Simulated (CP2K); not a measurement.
# MNDOD run of Si2NH6O− (SMILES O[SiH2][N-][SiH3])

What is the vertical singlet–triplet gap of Si2NH6O− at MNDOD? 

The results are computed with CP2K 2026.2.

3 further runs of the same task are left out: 3 set aside as unsound or not needed.

**1. The molecule**

The species is Si2NH6O− (10 atoms), meant as a singlet with charge -1. As SMILES, `O[SiH2][N-][SiH3]`. The shape is that of a GFN2-xTB optimisation. This is one conformer, not always the lowest.

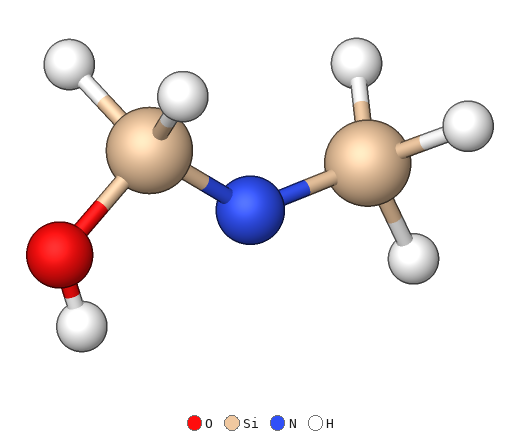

Viewed from a chosen angle; oxygen red, silicon light orange, nitrogen blue, hydrogen white.

**2. Energy and forces at MNDOD**

Contents of molecule.inp:

```
&global
 project molecule
 run_type ENERGY_FORCE
 print_level MEDIUM
&end
&force_eval
 method QS
 &dft
  charge -1
  &qs
   method MNDOD
   eps_default 1.0E-10
   &se
    &coulomb
     cutoff [angstrom] 50
     rc_range [angstrom] 0
    &end
    &exchange
     cutoff [angstrom] 50
     rc_range [angstrom] 0
    &end
   &end
  &end
  # cluster boundary conditions
  &poisson
   periodic NONE
   poisson_solver ANALYTIC
  &end
  &scf
   scf_guess ATOMIC
   eps_scf 1.0E-06
   max_scf 40
   &ot
    minimizer CG
    preconditioner FULL_ALL
   &end
   &outer_scf
    eps_scf 1.0E-06
    max_scf 8
   &end
  &end
  # extra output
  &print
   &moments
    periodic F
    reference COM
    max_moment 1
   &end
   &mo_cubes
    nlumo 5
    nhomo -1
    write_cube F
   &end
   &hirshfeld OFF
   &end
  &end
 &end
 # atoms, cell and kinds
 &subsys
  &cell
   abc 16 17 16.2
   periodic NONE
  &end
  &coord
   O     -1.465360     1.380150    -1.689130
   Si    -0.171070     1.135170    -0.655070
   N     -0.285480    -0.418480    -0.050910
   Si     0.579570    -1.329590     1.044280
   H     -1.988890     0.587030    -1.753880
   H     -0.287400     2.298780     0.272370
   H      0.999620     1.486990    -1.513780
   H      0.041840    -2.720360     1.019420
   H      0.520180    -0.927910     2.489750
   H      2.056990    -1.491790     0.836960
  &end
  &topology
   &center_coordinates
   &end
  &end
 &end
 &print
  &forces ON
  &end
 &end
&end
```

Run with:

```bash
$ OMP_NUM_THREADS=1 cp2k.psmp -i molecule.inp -o molecule.out
```

The log of the run:

```text
CP2K| version string:                                       CP2K version 2026.2
[...]
 GLOBAL| Method name                                                        CP2K
[...]
 GLOBAL| Run type                                                   ENERGY_FORCE
[...]
                             - Atoms:                                         10
[...]
                             - Spherical basis functions:                     32
[...]
 Number of electrons:                                                         26
[...]
     1 OT CG       0.15E+00    0.0     0.30882180       -23.4816527270 -2.35E+01
[...]
     5 OT CG       0.40E+00    0.0     0.00000024       -29.0786070267 -9.25E-11
  *** SCF run converged in     5 steps ***
  Core-core repulsion energy [eV]:                           1441.92752439479295
  Core Hamiltonian energy [eV]:                             -1285.46117743739205
  Two-electron integral energy [eV]:                        -1895.47096954922927
  Electronic energy [eV]:                                   -2233.19666221200669
  Total energy [eV]:                                         -791.26913781721362
  Atomic reference energy [eV]:                               785.93549332323289
  Heat of formation [kcal/mol]:                              -122.99677371679998
[...]
 SE_DIPOLE| Moment [Debye]          1.61059243      -0.40284613       1.37445826
 SE_DIPOLE| Derivative [a.u.]       0.00000000       0.00000000       0.00000000
 *** WARNING in qs_scf_post_se.F:140 :: Printing of MO cube files not ***
 *** implemented for Semi-Empirical method.                           ***
 ENERGY| Total FORCE_EVAL ( QS ) energy [hartree]            -29.078607026694606
 FORCES| Atomic forces [hartree/bohr]
 FORCES|   Atom     x               y               z               |f|
 FORCES|      1 -4.23509021E-02 -3.37653002E-03 -2.95148561E-02   5.17312922E-02
 FORCES|      2  4.37503080E-02  1.26259121E-02  2.50003568E-02   5.19472901E-02
 FORCES|      3  1.67148336E-02  7.07351013E-03  1.03893251E-02   2.09131128E-02
 FORCES|      4  3.13614424E-04 -1.51564110E-02  6.95503962E-03   1.66789605E-02
 FORCES|      5 -1.26882336E-02  5.81465455E-03 -1.15284044E-02   1.81026404E-02
 FORCES|      6  7.84053262E-03 -1.22247170E-02 -6.60958656E-03   1.59563245E-02
 FORCES|      7 -7.42725755E-03 -2.57657102E-03  1.41157132E-02   1.61572347E-02
 FORCES|      8  1.08920852E-02  1.38095618E-02  5.40877668E-03   1.84009886E-02
 FORCES|      9  1.77077069E-03 -6.84093032E-03 -1.80827904E-02   1.94144602E-02
 FORCES|     10 -1.88157513E-02  8.51520828E-04  3.86642599E-03   1.92277621E-02
 FORCES| Sum     7.77156117E-16 -1.33226763E-15 -9.29811783E-16
 FORCES| Total atomic force                                       1.80096047E-15
[...]
```

Wall time 1.7 s (1 thread of Intel Xeon 6975P-C (Granite Rapids), shared host); peak memory 0.19 GiB.

**3. The triplet at the same level**

Contents of molecule.inp:

```
&GLOBAL
 PROJECT molecule
 RUN_TYPE ENERGY_FORCE
 PRINT_LEVEL MEDIUM
&END GLOBAL

&FORCE_EVAL
 METHOD QUICKSTEP
 &DFT
  CHARGE -1
  MULTIPLICITY 3
  LSD T
  # Quickstep
  &QS
   METHOD MNDOD
   EPS_DEFAULT 1.0E-10
   &SE
    &COULOMB
     CUTOFF [angstrom] 50
     RC_RANGE [angstrom] 0
    &END COULOMB
    &EXCHANGE
     CUTOFF [angstrom] 50
     RC_RANGE [angstrom] 0
    &END EXCHANGE
   &END SE
  &END QS
  # cluster boundary conditions
  &POISSON
   PERIODIC NONE
   POISSON_SOLVER ANALYTIC
  &END POISSON
  &SCF
   SCF_GUESS ATOMIC
   EPS_SCF 1.0E-06
   MAX_SCF 150
   ADDED_MOS 2
   &DIAGONALIZATION
    ALGORITHM STANDARD
   &END DIAGONALIZATION
   &MIXING
    METHOD DIRECT_P_MIXING
    ALPHA 0.4
   &END MIXING
  &END SCF
  &PRINT
   &MOMENTS
    PERIODIC F
    REFERENCE COM
    MAX_MOMENT 1
   &END MOMENTS
   &MO ON
    ENERGIES T
    OCCUPATION_NUMBERS T
    NDIGITS 6
    &EACH
     QS_SCF 0
    &END EACH
    ADD_LAST NUMERIC
   &END MO
   &HIRSHFELD OFF
   &END HIRSHFELD
  &END PRINT
 &END DFT
 # structure
 &SUBSYS
  # vacuum box
  &CELL
   ABC [angstrom] 16 17 16.2
   PERIODIC NONE
  &END CELL
  &COORD
   O     -1.465360     1.380150    -1.689130
   Si    -0.171070     1.135170    -0.655070
   N     -0.285480    -0.418480    -0.050910
   Si     0.579570    -1.329590     1.044280
   H     -1.988890     0.587030    -1.753880
   H     -0.287400     2.298780     0.272370
   H      0.999620     1.486990    -1.513780
   H      0.041840    -2.720360     1.019420
   H      0.520180    -0.927910     2.489750
   H      2.056990    -1.491790     0.836960
  &END COORD
  &TOPOLOGY
   &CENTER_COORDINATES
   &END CENTER_COORDINATES
  &END TOPOLOGY
 &END SUBSYS
 &PRINT
  &FORCES ON
  &END FORCES
 &END PRINT
&END FORCE_EVAL
```

Run with:

```bash
$ OMP_NUM_THREADS=1 cp2k.psmp -i molecule.inp > molecule.out 2>&1
```

The log of the run:

```text
CP2K| version string:                                       CP2K version 2026.2
[...]
 GLOBAL| Method name                                                        CP2K
[...]
 GLOBAL| Run type                                                   ENERGY_FORCE
[...]
                             - Atoms:                                         10
[...]
                             - Spherical basis functions:                     32
[...]
 Number of electrons:                                                         14
[...]
     1 P_Mix/Diag. 0.40E+00    0.0     0.39550093       -22.4651070893 -2.25E+01
[...]
    44 DIIS/Diag.  0.45E-06    0.0     0.00000076       -28.8807195041 -6.23E-12
  *** SCF run converged in    44 steps ***
  Core-core repulsion energy [eV]:                           1441.92752439479295
  Core Hamiltonian energy [eV]:                             -1269.91540938246317
  Two-electron integral energy [eV]:                        -1915.79291898535507
  Electronic energy [eV]:                                   -2227.81186887514059
  Total energy [eV]:                                         -785.88434448034764
  Atomic reference energy [eV]:                               785.93549332323289
  Heat of formation [kcal/mol]:                                 1.17952043135405
[...]
 SE_DIPOLE| Moment [Debye]          2.17308445       0.14288094       1.55142130
 SE_DIPOLE| Derivative [a.u.]       0.00000000       0.00000000       0.00000000
 ENERGY| Total FORCE_EVAL ( QS ) energy [hartree]            -28.880719504132003
 FORCES| Atomic forces [hartree/bohr]
 FORCES|   Atom     x               y               z               |f|
 FORCES|      1 -4.93474413E-02  1.02812548E-03 -3.57883141E-02   6.09674539E-02
 FORCES|      2  5.01106257E-02  1.12023696E-01 -1.47932480E-02   1.23609156E-01
 FORCES|      3 -3.22526923E-02 -3.38412035E-02 -9.47589244E-03   4.76996410E-02
 FORCES|      4  4.92106417E-02 -7.55423258E-02  7.30866409E-02   1.16060275E-01
 FORCES|      5 -1.15417143E-02  6.22486143E-03 -1.09986326E-02   1.71151976E-02
 FORCES|      6  5.03667474E-03 -8.68836276E-03 -3.71296179E-03   1.07070923E-02
 FORCES|      7 -4.44003739E-03 -2.88034234E-03  9.46434356E-03   1.08436204E-02
 FORCES|      8  1.10594058E-02  6.11660628E-03  7.24389926E-03   1.45669972E-02
 FORCES|      9 -4.86339668E-04 -5.02739887E-03 -1.66601657E-02   1.74089743E-02
 FORCES|     10 -1.73491229E-02  5.86344156E-04  1.63433087E-03   1.74357937E-02
 FORCES| Sum     4.30211422E-16 -1.38777878E-17 -2.77555756E-17
 FORCES| Total atomic force                                       4.31329147E-16
[...]
```

Run time: 1.1 s. Hardware: 1 thread of Intel Xeon 6975P-C (Granite Rapids), shared host; peak memory 0.18 GiB.

**4. Outcome**

Level: MNDOD.

| quantity | value |
| --- | --- |
| singlet: total energy | -29.07861 Eh |
| singlet: heat of formation at this unrelaxed shape | -123.0 kcal/mol |
| singlet: largest force on an atom | 2.671 eV/Å |
| triplet: total energy | -28.88072 Eh |
| triplet: HOMO energy (highest over α and β) | -0.29 eV |
| triplet: LUMO energy (lowest over α and β) | 2.30 eV |
| triplet: heat of formation at this unrelaxed shape | 1.2 kcal/mol |
| triplet: largest force on an atom | 6.356 eV/Å |
| vertical energy of the triplet above the singlet | 5.385 eV |

What this shows: At this shape the triplet lies 5.38 eV (520 kJ/mol) above the singlet. For an anion a state so high probably lies above electron detachment. The largest force (singlet) is 2.67 eV/Å: the shape isn't a stationary point for this species at this level.
